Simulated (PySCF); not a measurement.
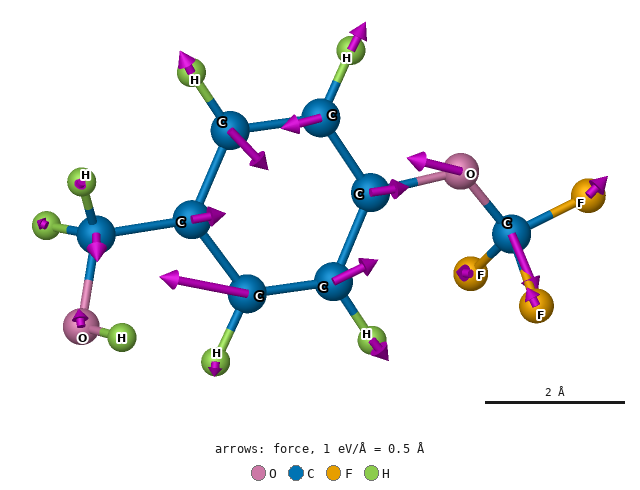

Starting geometry of C$_{8}$H$_{7}$F$_{3}$O$_{2}$ with the computed forces as purple arrows. A ball-and-stick model, seen at a tilt.

The start comes from GFN2-xTB. Its atoms were then displaced at random by about 0.01 Å.

These are results of PySCF, PBE0-D3(BJ)/def2-SVP geometry optimisation, gas phase, not measurements. 

**What follows when this structure is relaxed?**

It isn't relaxed: the largest force vector, on a C atom, is 2.79 eV/Å. The final displacements follow the starting forces only in part (cosine between the two patterns 0.30). The atom that moves furthest after the best rigid fit is an H atom (0.10 Å). By element the largest moves are H 0.10 Å, O 0.09 Å, F 0.07 Å, C 0.05 Å. Among the contacts that change: C–C 1.349 → 1.393 Å, C–O 1.420 → 1.381 Å, C–F 1.364 → 1.335 Å, C–O 1.314 → 1.343 Å. Bond angles that change, for instance: C–C–H 115.8° → 118.7°, F–C–F 104.7° → 107.2°, H–C–H 108.6° → 106.1°. After 9 geometry steps the energy has fallen by 0.193 eV. The run took 3.9 min on 1 thread of Intel(R) Xeon(R) Platinum 8488C (shared host).
